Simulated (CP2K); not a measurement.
# 2-carboxyfuran: bond lengths and angles

2-carboxyfuran (C₅H₄O₃), its geometry optimised with PBE in CP2K. Hydrogen atoms carry no label.

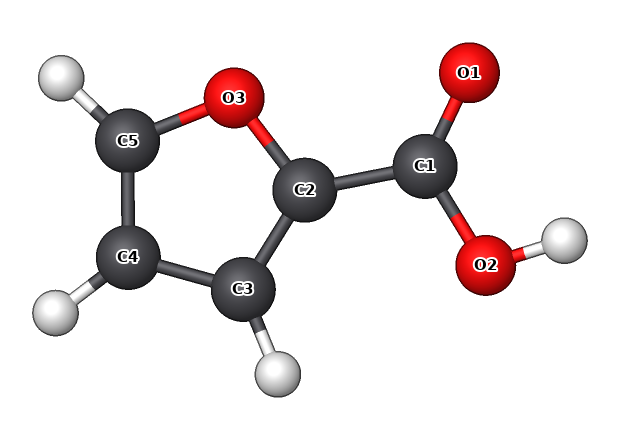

All atoms other than hydrogen lie in one plane, to within 0.01 Å. Among the bonds without hydrogen the shortest is an O–C bond with 1.220 Å, the longest a C–C bond with 1.459 Å.

| bond | length (Å) |
| --- | --- |
| O1–C1 | 1.220 |
| C1–O2 | 1.373 |
| C1–C2 | 1.459 |
| C2–C3 | 1.376 |
| C2–O3 | 1.378 |
| C3–C4 | 1.423 |
| C4–C5 | 1.372 |
| C5–O3 | 1.365 |

| angle | degrees |
| --- | --- |
| O1–C1–O2 | 122.6 |
| O1–C1–C2 | 126.4 |
| O2–C1–C2 | 110.9 |
| C1–C2–C3 | 132.9 |
| C1–C2–O3 | 116.9 |
| C3–C2–O3 | 110.1 |
| C2–C3–C4 | 106.5 |
| C3–C4–C5 | 106.1 |
| C4–C5–O3 | 111.0 |
| C2–O3–C5 | 106.2 |

Measured cost: 14 min on 2 threads of Arm Neoverse N1, shared host (CP2K, relaxation, PBE, C5H4O3, 12 atoms, basis TZV2P-MOLOPT).
